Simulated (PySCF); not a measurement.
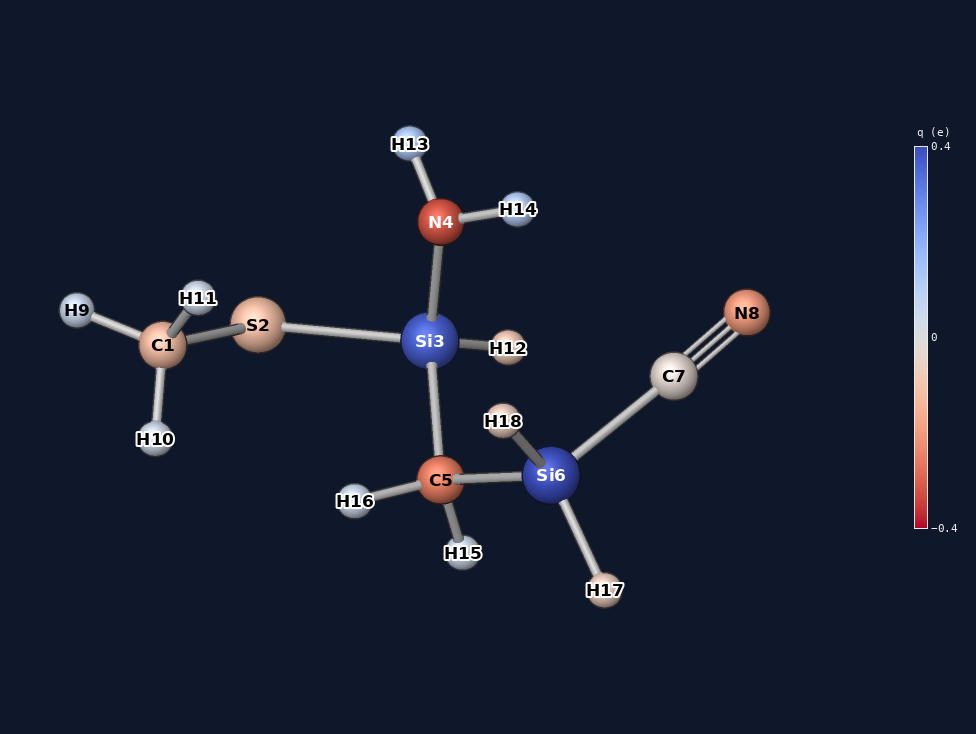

Atoms are coloured by their Hirshfeld charges. The computed structure is the end point of a GFN2-xTB optimisation. No frequency run is at hand to confirm it as a minimum. Method: PBE0/pcSseg-1, gas phase (PySCF 2.14.0).

List the Hirshfeld charges.

```csv
atom,value (e)
C1,−0.12
S2,−0.11
Si3,0.36
N4,−0.31
C5,−0.25
Si6,0.39
C7,−0.02
N8,−0.19
H9,0.05
H10,0.04
H11,0.04
H12,−0.08
H13,0.12
H14,0.10
H15,0.05
H16,0.05
H17,−0.06
H18,−0.06
```

The geometry is semi-empirical. Around Si such bond lengths and angles can be off by a tenth of an ångström or more and by several degrees, and values that hang on the shape move with them.

Run time: the PBE0/pcSseg-1 NMR shielding run behind this (18 atoms in its input) took 99 s of wall time on one thread of Intel Xeon at 2.5 GHz, with a peak memory of 0.94 GiB. The host was shared with other jobs, which can slow a run.
